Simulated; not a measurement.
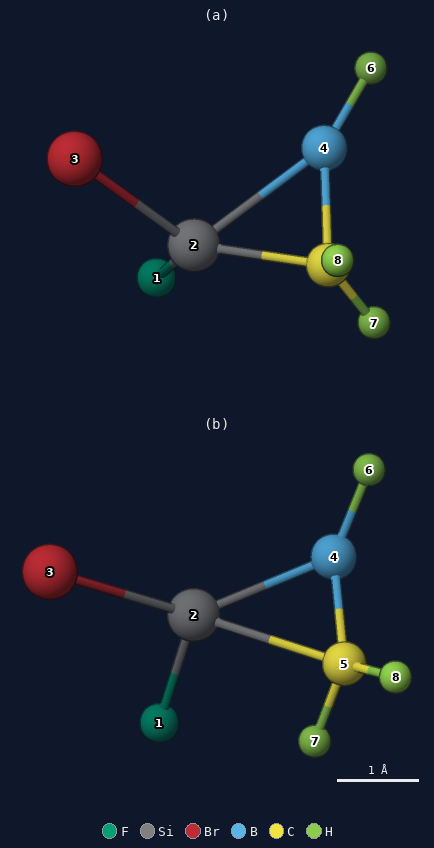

The structure of CH$_{3}$BBrFSi (coarse preliminary run) before (top) and after (bottom) a relaxation, at one scale.

The picture is a ball-and-stick view, seen face on.

The start comes from a force field.

Level of theory: RKS PBE-D4/def2-SVP.

The input:
```yaml
crystal:
  periodic: [false, false, false]
  atoms:
    - {symbol: F, position_ang: [-0.867800, -1.972100, 1.005800]}
    - {symbol: Si, position_ang: [0.280800, -0.919300, 0.377100]}
    - {symbol: Br, position_ang: [2.211800, -0.767900, 1.469400]}
    - {symbol: B, position_ang: [-0.426300, 0.980600, 0.318500]}
    - {symbol: C, position_ang: [-0.083200, 0.172000, -0.992600]}
    - {symbol: H, position_ang: [-0.938500, 1.944100, 0.853700]}
    - {symbol: H, position_ang: [-0.923900, -0.120800, -1.595700]}
    - {symbol: H, position_ang: [0.839400, 0.626400, -1.491900]}
basis:
  gaussian: {orbitals: def2-SVP}
hamiltonian: {xc: pbe, dispersion: d4}
relax: {f_tol: 0.03, max_steps: 200}
```

Command:
```bash
dft run in.yaml --threads 4 --pin off --events-out ev --progress --plain --max-ram 10444MiB
```

### What changed between the two?

The atom that moves furthest after the best rigid fit is H8 (0.79 Å). Largest moves by element: H 0.79 Å, F 0.64 Å, Si 0.57 Å, Br 0.46 Å, C 0.25 Å, B 0.16 Å. Among the contacts that change: Si2–C5 1.789 → 2.134 Å, Si2–B4 2.028 → 1.898 Å, B4–C5 1.578 → 1.489 Å, F1–Si2 1.680 → 1.638 Å. Among the angles between lasting bonds that change: Si2–C5–H7 115.0° → 79.6°, Si2–C5–H8 114.4° → 148.7°, Br3–Si2–B4 104.7° → 127.3°. The energy falls by 1.480 eV in 18 accepted moves (19 points after the start). The largest force component goes from 3.4 to 0.03 eV/Å. The line search rejected the trial step at point 13 of the run, counted from 0. Cost: 28 s on 4 threads of Arm Neoverse V1, on a shared host.
